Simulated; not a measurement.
```xyz
9

In   -0.3785    0.6129   -1.3357
O    -0.3348    0.5692    0.7676
C     0.3148   -0.5060    1.3401
H    -0.1240   -1.4904    1.0660
H     0.2742   -0.4473    2.4463
H     1.3923   -0.5705    1.0726
H     1.3265    0.6264   -1.8340
H    -1.2638    2.0911   -1.7128
H    -1.2067   -0.8853   -1.8101
```

Geometry: r2SCAN-D4/def2-TZVPD; core potentials replace the inner electrons of In.

The calculation used RKS PBE0-D4/def2-TZVPD.

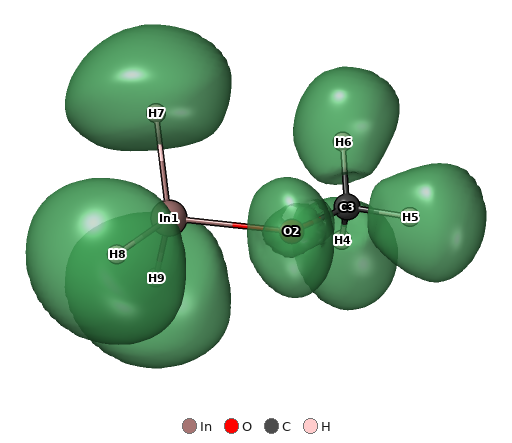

CH6InO (charge −1). Isosurface of the electron localisation function at 0.75 (green), seen at a tilt. Only the valence region is drawn (cores and ρ < 0.01 e/Å³ removed).

> Describe the localisation domains.

At this value the surface marks out six regions around hydrogen nuclei and one region on O in which the atom's valence shell and bonds are merged.

Values along some short contacts:
C–O (1.38 Å): the ELF peaks at about 0.85 between the atoms, as expected for a polar covalent bond. In–O (2.10 Å): the ELF peaks at about 0.85 in the valence shell of O, 0.6 Å from its nucleus, and drops to about 0.15 between the two atoms.

The PBE0-D4/def2-TZVPD single point behind this (9 atoms in its input) took 2.1 s of wall time on 4 threads of Arm Neoverse V1. The command was `dft run in.yaml --threads 4 --pin off --events-out ev --progress --plain --max-ram 3916MiB`. The host was shared, so the time is rough. The program was a development build.
